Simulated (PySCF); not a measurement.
# Frequency calculation of CH$_{3}$GaO

The run: frequency calculation of CH$_{3}$GaO. Method and program: RKS PBE0-D4/def2-TZVP, density fitting (PySCF 2.14.0).

The geometry comes from this level: PBE0-D4/def2-TZVP.

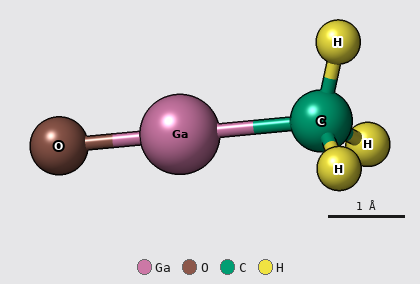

The structure (ball-and-stick view, seen at a tilt). Sticks mark near contacts.

### Summary

```csv
quantity,value
outcome,converged
total energy,−55501.3360 eV
hardware,"4 threads of Arm Neoverse V2, 23 GiB of memory available, shared host"
wall time,78 s (CPU time 4.7 min)
peak memory,1.7 GiB
```

### The input
```python
import json, numpy as np
from pyscf import gto, scf, dft, mp, cc
EV, BOHR = 27.211386245988, 0.529177210903
mol = gto.M(atom="""
Ga 0.910186 -0.364352 0.446336
O 1.547766 -1.845338 0.761574
C 0.164624 1.370551 0.076927
H 0.850676 2.146255 0.418583
H -0.788101 1.480738 0.595821
H 0.003454 1.481670 -0.995830
""", basis="def2-tzvp", charge=0, spin=0, max_memory=7225, verbose=0)
def mean_field(mol, dm=None):
    mf = dft.RKS(mol, xc="pbe0").density_fit()
    mf.conv_tol = 1e-9; mf.grids.level = 4
    mf.kernel(dm0=dm)
    if not mf.converged: mf = mf.newton().run(mf.mo_coeff, mf.mo_occ)
    assert mf.converged
    return mf
def d4(mol):
    from pyscf.dispersion.dftd4 import DFTD4Dispersion
    real = gto.M(atom=[(mol.atom_pure_symbol(i), mol.atom_coord(i)) for i in range(6)], unit='B', charge=mol.charge, spin=None, basis='def2-svp', verbose=0)
    r = DFTD4Dispersion(real, xc="pbe0", atm=True).get_dispersion(grad=True); return r["energy"], r["gradient"]
def energy_and_gradient(mol, dm=None):
    mf = mean_field(mol, dm); e, g = d4(mol)
    return mf, (mf.e_tot + e) * EV, (mf.nuc_grad_method().kernel()[:6] + g) * EV / BOHR
out = {}
from pyscf.hessian import thermo
mf = mean_field(mol); n = mol.natm; h = mf.Hessian().kernel(); x0 = mol.atom_coords()
for i in range(n):
    for a in range(3):
        g = []
        for s in (1, -1):
            x = x0.copy(); x[i, a] += s * 0.005; g.append(d4(mol.set_geom_(x, unit='B', inplace=False))[1])
        h[i, :, a, :] += (g[0] - g[1]) / 0.01
for i in range(n): h[i, i] -= h[i].sum(0)  # translational sum rule: the analytic Hessian lacks the grid's response
w = thermo.harmonic_analysis(mol, h, imaginary_freq=False)['freq_wavenumber']; r = w[w > 0] * 1.239842e-4; T = [298.15, 498.15, 698.15, 898.15]
print("Vibrations: " + " ".join(f"{a:.2f}" for a in w) + f" cm⁻¹, zero-point energy {r.sum() / 2:.6f} eV")
A = [r.sum() / 2 + 8.617333e-5 * t * np.log(1 - np.exp(-r / 8.617333e-5 / t)).sum() for t in T]
out.update(energy=(mf.e_tot + d4(mol)[0]) * EV, converged=True, hessian=(h.transpose(0, 2, 1, 3).reshape(3 * n, -1) * EV / BOHR**2).round(5).tolist(), temperatures=T, free_energy=A)
out['s2'] = mf.spin_square()[0]; out['nelec'] = mol.nelec
print(f"Total energy {out['energy']:.6f} eV, <S^2> {out['s2']:.4f}")
json.dump(out, open("out.json", "w"), default=float)
```

Launched with:
```bash
OMP_NUM_THREADS=4 python run.py
```

### The program's output
```
Vibrations: 166.59 166.61 587.15 756.49 756.59 972.69 1236.66 1443.92 1443.95 3067.83 3165.31 3165.45 cm⁻¹, zero-point energy 1.049479 eV
Total energy -55501.336007 eV, <S^2> 0.0000
```

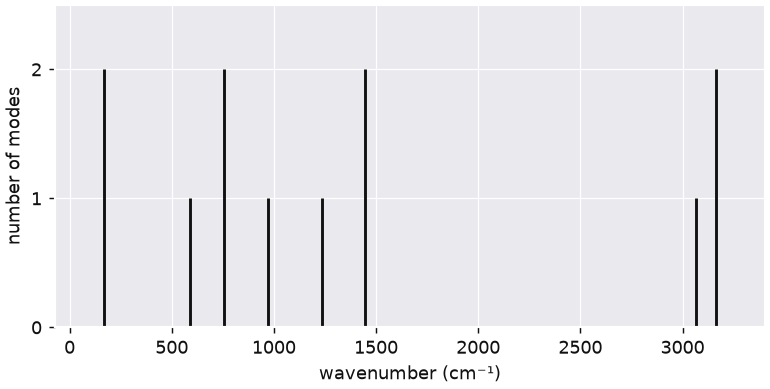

Harmonic vibrational wavenumbers from the force constants; neighbouring modes closer than 14 cm⁻¹ are counted in one stick. 12 modes from 167 to 3165 cm⁻¹, none imaginary.
